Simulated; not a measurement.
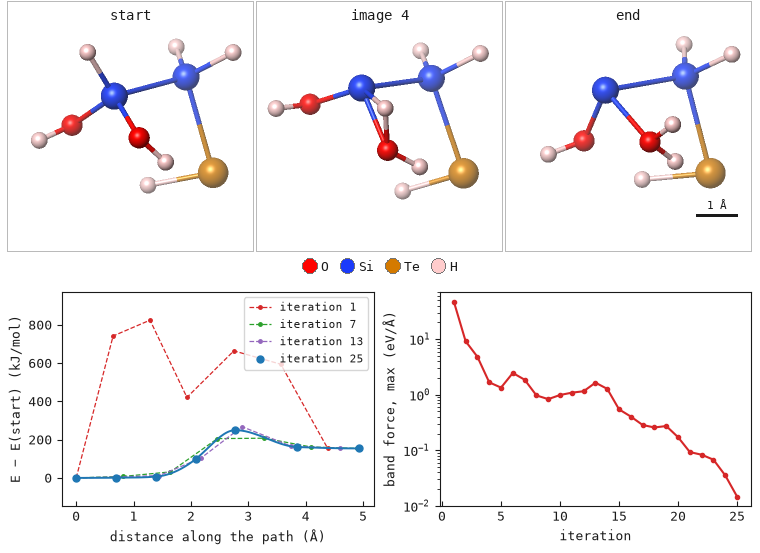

NEB run on Si2H6TeO2. Images are numbered from 0 (start) to 6 (end). The plot follows the band through its iterations. A ball-and-stick model, seen at a tilt.

All numbers below come from an electronic-structure code, RKS LDA/def2-SVP. Run with 5 movable images; climbing image; force threshold 0.03 eV/Å; iteration limit 60; starting path through a guess of the saddle point.

Judge this run.

The result is final at these settings. The band converged in 25 iterations. The largest component of the band force went from 48 to 0.015 eV/Å. The climbing image converged on the top of the path. Its vibrational analysis gives one imaginary mode (1300i cm⁻¹), as a transition state must have. The first iteration put the highest image at 824.6 kJ/mol. The energy climbs by 249.8 kJ/mol to image 4 and then falls by 95.6 kJ/mol, so the end point sits at +154.1 kJ/mol.

The run took 3.5 min on 2 threads of Arm Neoverse V1, with other jobs on the host, peak memory 0.17 GiB.
